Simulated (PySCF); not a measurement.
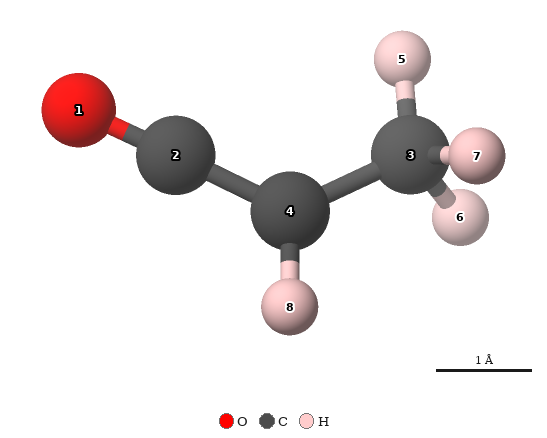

*The input geometry (ball-and-stick view, seen at a tilt; atoms are numbered from 1 in the order of the input).*

Bond lengths as drawn: C–C 1.34 to 1.45 Å, C–H 1.09 to 1.10 Å and C–O 1.13 Å.

Geometry relaxation, with input and output: C₃H₄O (charge +1)

The run: geometry relaxation of C₃H₄O, charge +1, multiplicity 2. Method and program: PBE0-D3(BJ)/def2-SVP geometry optimisation, gas phase (PySCF 2.14.0).

Input
```
{"job": {"xc": "PBE0", "basis": "def2-SVP", "d3": "d3bj", "grid": 1, "kind": "geom"}, "charge": 1, "multiplicity": 2}
O      2.230923    -0.443033    -0.460068
C      1.317658     0.094815    -0.069637
C     -1.068574     0.180723     0.627494
C      0.243805     0.757305     0.395696
H     -1.136246    -0.878114     0.389703
H     -1.833203     0.750136     0.073469
H     -1.381318     0.362891     1.668785
H      0.400328     1.814828     0.608136
```

The first line tells a small driver script what to run in PySCF; the rest is the geometry in Å.

Hardware: 1 CPU thread, shared host.

Launch command:
```bash
OMP_NUM_THREADS=1 python <driver script> task.json out
```

What the program printed
```
step   0  E = -191.22928179  max force = 0.023216
step   1  E = -191.23115374  max force = 0.002396
step   2  E = -191.23118333  max force = 0.000329
step   3  E = -191.23117844  max force = 0.000913
step   4  E = -191.23117835  max force = 0.000946
step   5  E = -191.23118048  max force = 0.000532
step   6  E = -191.23118124  max force = 0.000201
optimisation converged
```

Trajectory as extended XYZ (Å, eV, eV/Å), 7 frames, from step=0 to step=6
```
8
Properties=species:S:1:pos:R:3:forces:R:3 step=0 energy=-5203.61380
O     2.2309   -0.4430   -0.4601    0.1231  -0.1130  -0.0722
C     1.3177    0.0948   -0.0696    1.1938  -0.6538  -0.4995
C    -1.0686    0.1807    0.6275   -0.3471  -0.2738   0.0272
C     0.2438    0.7573    0.3957   -1.1737   0.8057   0.5329
H    -1.1362   -0.8781    0.3897   -0.1053  -0.3037  -0.0427
H    -1.8332    0.7501    0.0735   -0.0525   0.1260  -0.2817
H    -1.3813    0.3629    1.6688    0.1089  -0.0122   0.3026
H     0.4003    1.8148    0.6081    0.2526   0.4248   0.0335
8
Properties=species:S:1:pos:R:3:forces:R:3 step=1 energy=-5203.66474
O     2.2197   -0.4360   -0.4867    0.0105   0.0005  -0.0058
C     1.3226    0.1173   -0.0813    0.0786  -0.0529  -0.0532
C    -1.0781    0.1634    0.6358   -0.1232   0.0517   0.0530
C     0.2259    0.7931    0.4083    0.0741   0.0560   0.0091
H    -1.1274   -0.9031    0.3898    0.0326  -0.0134  -0.0113
H    -1.8377    0.7265    0.0560   -0.0193  -0.0196   0.0147
H    -1.3604    0.3273    1.6957   -0.0216  -0.0151  -0.0136
H     0.4128    1.8586    0.6189   -0.0317  -0.0072   0.0070
8
Properties=species:S:1:pos:R:3:forces:R:3 step=2 energy=-5203.66555
O     2.2191   -0.4180   -0.5132   -0.0029   0.0025  -0.0020
C     1.3225    0.1274   -0.0965   -0.0059   0.0169  -0.0115
C    -1.0772    0.1592    0.6444   -0.0008  -0.0143  -0.0013
C     0.2256    0.7968    0.4079    0.0068  -0.0093   0.0135
H    -1.1134   -0.9074    0.3929    0.0012   0.0095   0.0037
H    -1.8471    0.7137    0.0709   -0.0037  -0.0006  -0.0011
H    -1.3563    0.3132    1.7061    0.0021  -0.0027   0.0007
H     0.4047    1.8622    0.6241    0.0031  -0.0021  -0.0021
8
Properties=species:S:1:pos:R:3:forces:R:3 step=3 energy=-5203.66542
O     2.2127   -0.3849   -0.5570   -0.0081   0.0044   0.0017
C     1.3176    0.1473   -0.1206   -0.0376   0.0365   0.0021
C    -1.0726    0.1482    0.6573    0.0470  -0.0178  -0.0177
C     0.2217    0.8015    0.4077   -0.0140  -0.0399   0.0133
H    -1.0971   -0.9171    0.3992   -0.0078   0.0045   0.0050
H    -1.8564    0.6947    0.0951    0.0032   0.0066  -0.0031
H    -1.3417    0.2913    1.7229    0.0105   0.0036   0.0012
H     0.3937    1.8662    0.6317    0.0068   0.0020  -0.0026
8
Properties=species:S:1:pos:R:3:forces:R:3 step=4 energy=-5203.66541
O     2.2081   -0.3603   -0.5848   -0.0061   0.0048  -0.0004
C     1.3135    0.1625   -0.1363   -0.0353   0.0272   0.0068
C    -1.0687    0.1394    0.6651    0.0486  -0.0069  -0.0181
C     0.2185    0.8040    0.4086   -0.0193  -0.0346   0.0060
H    -1.0867   -0.9246    0.4021   -0.0073  -0.0038   0.0026
H    -1.8611    0.6822    0.1111    0.0065   0.0054  -0.0006
H    -1.3307    0.2753    1.7332    0.0095   0.0046   0.0023
H     0.3851    1.8687    0.6372    0.0035   0.0033   0.0014
8
Properties=species:S:1:pos:R:3:forces:R:3 step=5 energy=-5203.66547
O     2.2070   -0.3607   -0.5840   -0.0010   0.0034  -0.0045
C     1.3125    0.1629   -0.1362   -0.0146   0.0149  -0.0002
C    -1.0680    0.1392    0.6648    0.0274  -0.0091  -0.0111
C     0.2182    0.8042    0.4087   -0.0157  -0.0142   0.0085
H    -1.0864   -0.9248    0.4018   -0.0052  -0.0046   0.0017
H    -1.8604    0.6822    0.1109    0.0035   0.0040   0.0017
H    -1.3296    0.2753    1.7330    0.0047   0.0036   0.0021
H     0.3847    1.8689    0.6374    0.0010   0.0020   0.0018
8
Properties=species:S:1:pos:R:3:forces:R:3 step=6 energy=-5203.66549
O     2.2061   -0.3614   -0.5833   -0.0002   0.0056  -0.0072
C     1.3119    0.1634   -0.1363   -0.0013   0.0056  -0.0024
C    -1.0674    0.1389    0.6644    0.0085  -0.0104  -0.0024
C     0.2178    0.8045    0.4087   -0.0064  -0.0030   0.0065
H    -1.0864   -0.9252    0.4015   -0.0018  -0.0015   0.0009
H    -1.8597    0.6824    0.1109    0.0005   0.0021   0.0028
H    -1.3283    0.2753    1.7328    0.0010   0.0015   0.0003
H     0.3840    1.8692    0.6377   -0.0003   0.0001   0.0013
```

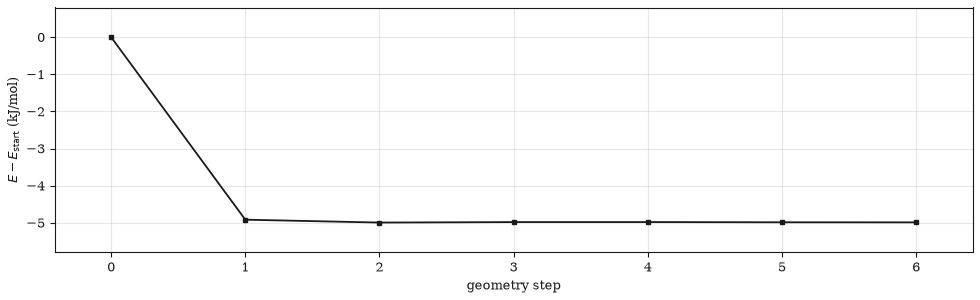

*Progress of the relaxation, step by step (steps are counted from 0).*

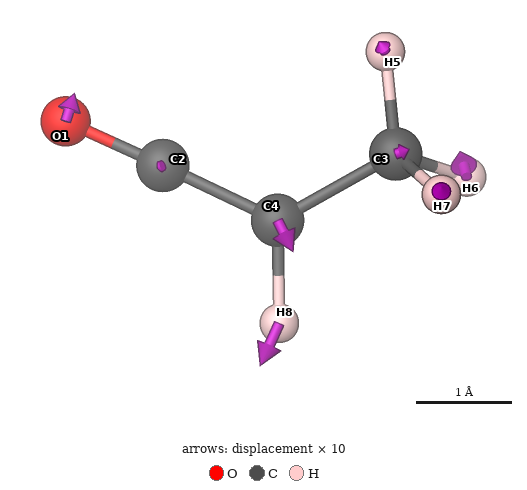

*The starting structure with the displacements as pink arrows, magnified 10 times (ball-and-stick view, seen at a tilt). The two geometries are laid on each other by the best rigid fit.*

After 6 geometry steps the energy has fallen by 4.99 kJ/mol. Largest force component: 1.2 eV/Å at the start, 0.01 eV/Å at the end. The largest move after the best rigid fit is that of H8, 0.050 Å. Largest moves by element: H 0.050 Å, C 0.038 Å, O 0.032 Å. Distances before and after: C2–C4 1.345 → 1.380 Å, C3–C4 1.452 → 1.470 Å, C3–H5 1.087 → 1.096 Å, C3–H6 1.103 → 1.109 Å. Among the angles that change: H6–C3–H7 101.1° → 104.6°, C3–C4–H8 118.9° → 122.2°, C2–C4–C3 125.5° → 123.5°. (Atoms are counted from 1 in the order of the input.)

Results in brief

- outcome: converged
- total energy: −191.231181 hartree
- ⟨S²⟩: 0.756
- point group: Cs
- wall time: 15 s
- peak memory: 0.36 GiB

Hardware used: one thread of Intel Xeon Platinum 8488C. The machine was shared with other jobs.
